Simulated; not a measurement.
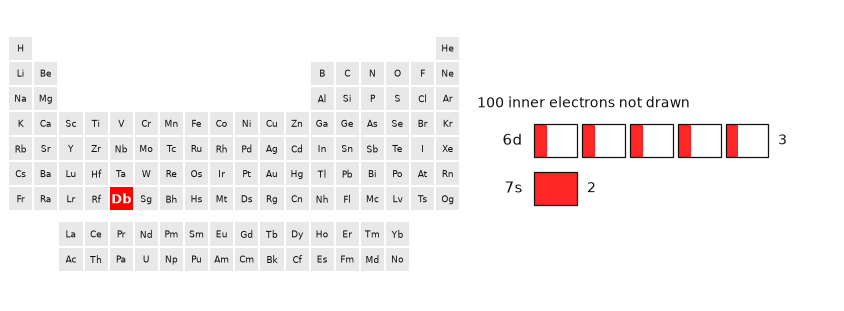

**Figure 1.** Left, the place of dubnium in the periodic table; right, the outer shells as the input fills them: a box for each of the 2l + 1 orbitals, shaded by the share of the shell that is filled, with the electron count at the right.

**Atomic calculation for Db**

System: atomic dubnium (Db) in the configuration [Rn] 5f14 6d3 7s2 (6d3/2: 3).
Method: Dirac Kohn-Sham, PBE, spin-unpolarised, spherical densities, point nucleus (the in-house radial solver).

### Results in brief

```tsv
quantity	value
outcome	converged
total energy	−39793.0653 hartree
kinetic energy	53907.3711 hartree
electron–nucleus energy	−107568.1147 hartree
Hartree energy	14486.2260 hartree
exchange–correlation energy	−618.547661 hartree
radius at density 0.001 e/bohr³	4.88 bohr
SCF iterations	15
hardware	1 thread of Intel Xeon, 163 GiB of memory available, shared host
```

### The input
```
Z 105
configuration [Rn] 5f14 6d3 7s2
relativity Dirac
functional pbe,pbe
spin unpolarised
j_filling energy
nucleus point
c 137.035999084
max_iterations 95
```

Energies in input and log are in hartree, lengths in bohr.

Launched within a batch (the task file carries these settings):
```bash
python <driver script> task.json out
```

### Log
```
1s1/2   1   2.0000       -5946.54878241
2s1/2   1   2.0000       -1171.57603597
2p1/2   1   2.0000       -1133.04511538
2p3/2   1   4.0000        -853.98810918
3s1/2   1   2.0000        -307.65714850
3p1/2   1   2.0000        -290.41866164
3p3/2   1   4.0000        -223.91873061
3d3/2   1   4.0000        -198.65368989
3d5/2   1   6.0000        -186.46076198
4s1/2   1   2.0000         -84.31548840
4p1/2   1   2.0000         -76.31459276
4p3/2   1   4.0000         -57.87043619
4d3/2   1   4.0000         -45.83210270
4d5/2   1   6.0000         -42.67647431
4f5/2   1   6.0000         -26.82283300
4f7/2   1   8.0000         -25.92172973
5s1/2   1   2.0000         -20.17668835
5p1/2   1   2.0000         -16.79757545
5p3/2   1   4.0000         -11.81408326
5d3/2   1   4.0000          -7.01686126
5d5/2   1   6.0000          -6.29364824
5f5/2   1   6.0000          -0.88210816
5f7/2   1   8.0000          -0.75992594
6s1/2   1   2.0000          -3.04466908
6p1/2   1   2.0000          -1.98178597
6p3/2   1   4.0000          -1.15077641
6d3/2   1   3.0000          -0.11710140
6d5/2   1   0.0000          -0.07800802
7s1/2   1   2.0000          -0.22594442
Etot -39793.065311386184
Ekin 53907.37107983118
Encl -107568.11470156128
Eh 14486.225971133743
Exc -618.5476607898217
err 1.573446250155421e-08
it 15
```

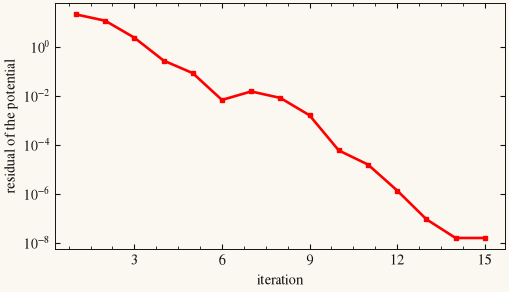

**Figure 2.** Convergence: residual of the potential against the iteration. The residual comes down, with one marked jump up, by a factor of about 2, at step 7. It goes from 21 to 1.6×10⁻⁸ in 15 steps.

### Slater integrals of the outer shells (hartree)

```tsv
integral	value
F0(6d3/2,6d3/2)	0.3709
F2(6d3/2,6d3/2)	0.1861
F4(6d3/2,6d3/2)	0.1205
F0(6d3/2,7s1/2)	0.3154
G2(6d3/2,7s1/2)	0.1223
F0(6d3/2,5f7/2)	0.4828
F2(6d3/2,5f7/2)	0.1336
F4(6d3/2,5f7/2)	0.0661
```

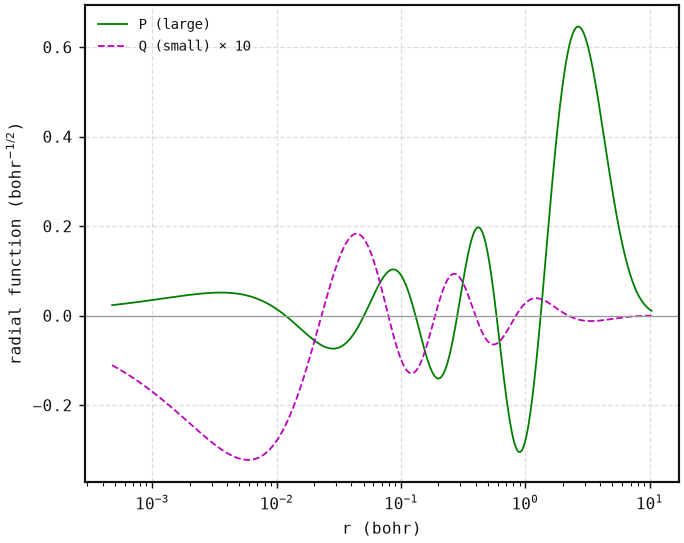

**Figure 3.** The large and small radial components of the 7s1/2 spinor. The spinor has κ = −1: the large component has l = 0 and 6 radial nodes (r = 0.0118, 0.0505, 0.131, 0.283, 0.585 and 1.33 bohr), the small one has l = 1. The small component carries 0.0059 % of the norm; ⟨r⟩ = 3.16 bohr and the eigenvalue is −6.15 eV.

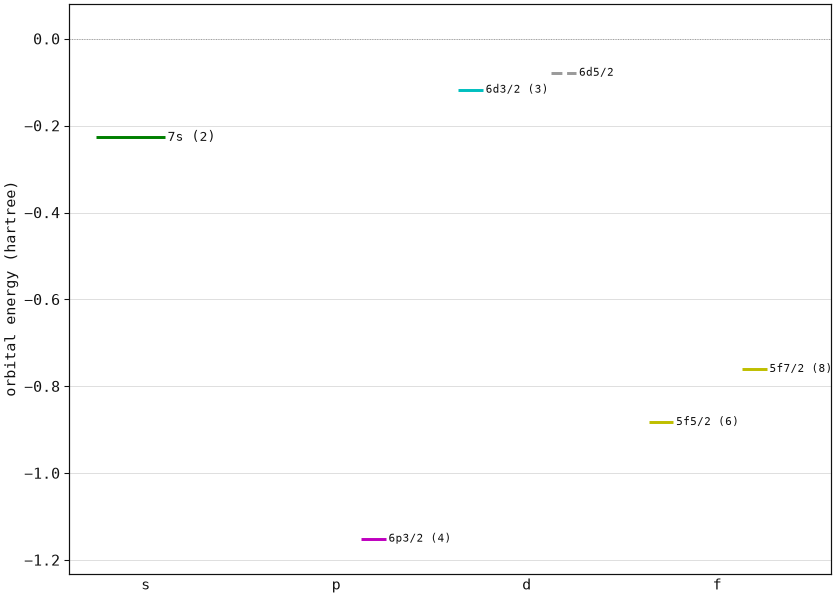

**Figure 4.** The outer levels are drawn by angular momentum (occupations in brackets, the lower j at the left of each column, empty levels dashed). The highest occupied level is 6d3/2 at −0.117 hartree. From the top down the occupied levels run 6d3/2 (−0.117 hartree), 7s (−0.226 hartree), 5f7/2 (−0.760 hartree), 5f5/2 (−0.882 hartree), 6p3/2 (−1.15 hartree). The lowest empty level drawn is 6d5/2 at −0.0780 hartree. Spin-orbit splittings: 6d 0.0391 hartree, 5f 0.122 hartree.

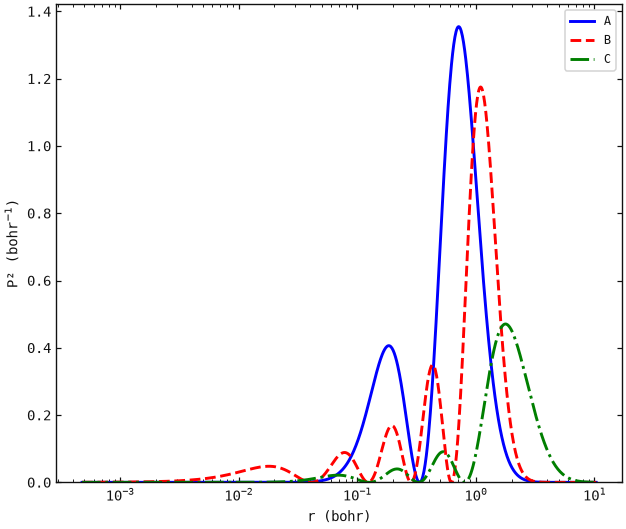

**Figure 5.** The radial probability densities P² (large components) of 6p1/2, 5f5/2 and 6d3/2. A is 5f5/2; B is 6p1/2; C is 6d3/2. 5f5/2: outer maximum at 0.716 bohr, ⟨r⟩ = 0.890 bohr, 1 node, eigenvalue −24.0 eV; 6p1/2: outer maximum at 1.10 bohr, ⟨r⟩ = 1.22 bohr, 4 nodes, eigenvalue −53.9 eV; 6d3/2: outer maximum at 1.78 bohr, ⟨r⟩ = 2.47 bohr, 3 nodes, eigenvalue −3.19 eV.

The run behind this took 0.32 s (wall time) on one thread of Intel Xeon Platinum 8488C. The machine was shared, so the time is rough.
